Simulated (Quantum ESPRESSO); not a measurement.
# Gap and tunnelling decay at a withheld lattice constant: Na2S, antifluorite type

**Set-up.** Quantum ESPRESSO 7.5 (pw.x, pwcond.x with ikind = 0), PBE, GBRV ultrasoft, cubic crystals. κ is the slowest decay along [001] at mid-gap among three points across the current.

```tsv
a (Å)	gap on the mesh (eV)	κ (1/Å)
6.176	3.106	0.259
6.570	2.443	0.228
6.767	2.168	0.216
6.964	1.926	0.202
```

One more run was made and is withheld. What are gap and κ at a = 6.373 Å?

**Fit.** A line through the rows at 6.176 and 6.570 Å gives a gap of 3.106 + 0.500 × (2.443 − 3.106) = 2.77 eV and κ = 0.243 1/Å. The two-band model κ = 0.5123 √(m* E_g/4) needs m* = 0.329 at 6.176 Å; with that mass and the new gap, κ = 0.245 1/Å.

What the calculation gave: The gap is 2.754 eV and κ = 0.244 1/Å. The line misses the gap by +0.020 eV and κ by −0.2 %; the two-band estimate misses κ by +0.3 %.

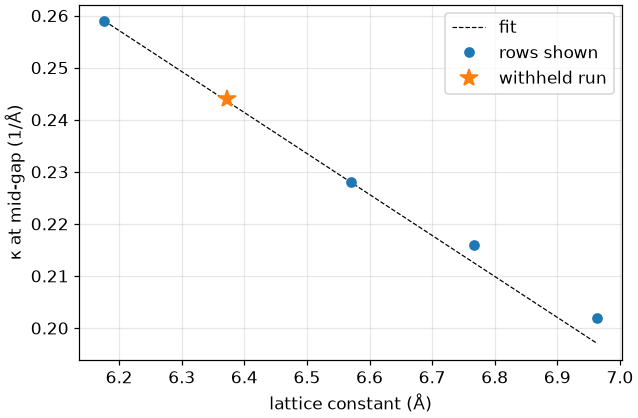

The rows shown, the fit and the withheld run.

Caveats: The structure type is imposed. Local and semilocal gaps and decay constants are too small; no spin-orbit coupling. For an indirect gap m* is a fitting number alone.

Measured cost of this study's runs, whether or not they are used above (PBE, Na2S, 6 atoms), all on 4 MPI ranks of AMD EPYC 9R45 (Zen 5), shared host:

| program | run | k-mesh | cutoff | runs | wall time |
| --- | --- | --- | --- | --- | --- |
| Quantum ESPRESSO's pw.x | SCF | 6×6×4 | 40 Ry | 5 | 6.5 to 9.6 s each |
| Quantum ESPRESSO's pwcond.x | complex bands | – | – | 5 | 77 s to 1.9 min each |

Each time is that of one step. Some steps read the files of earlier runs, which need not all be listed here.

[Logs are printed without paths, hosts, clocks, repeated set-up lines and the standing remarks that a program may print on its own settings, such as how far it seeks lower states.]
